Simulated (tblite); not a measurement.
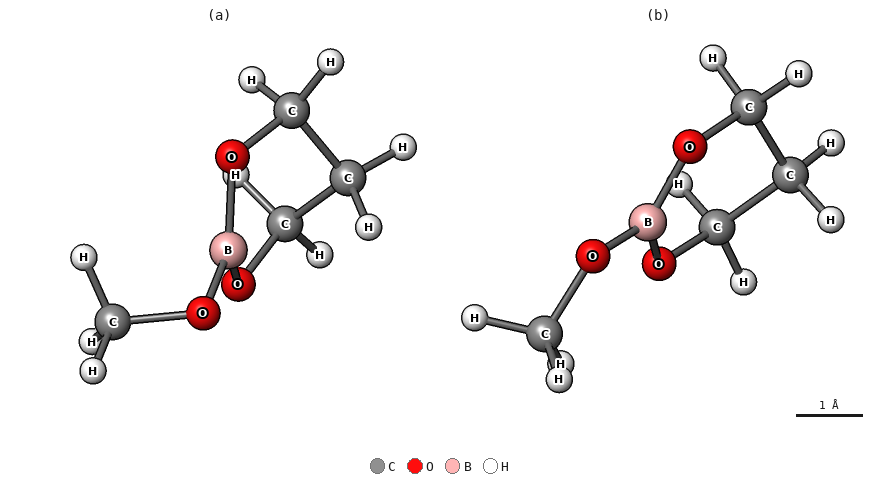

The structure of C4H9BO3 before (left) and after (right) a relaxation, at one scale.

The picture is a ball-and-stick view, seen from a free direction.

Level of theory: GFN2-xTB geometry optimisation, gas phase in tblite. 

**Describe what moved and what it gained.**

An H atom moves most after the best rigid fit: 1.22 Å. Largest moves by element: H 1.22 Å, O 1.15 Å, B 0.54 Å, C 0.28 Å. Some distances before and after: B–C 2.435 → 2.735 Å, B–O 1.448 → 1.352 Å, B–O 1.462 → 1.366 Å, C–O 1.384 → 1.413 Å. Bond angles that change, for instance: C–O–B 106.9° → 122.6°, B–O–C 109.8° → 119.4°, O–C–H 114.0° → 106.7°. Groups turn about B–O by about 85°, C–O by about 55°, B–O by about 30°. Over 80 geometry steps the energy falls by 1.597 eV. The run took 0.38 s on 1 thread of Arm Neoverse V2, with other jobs on the host.
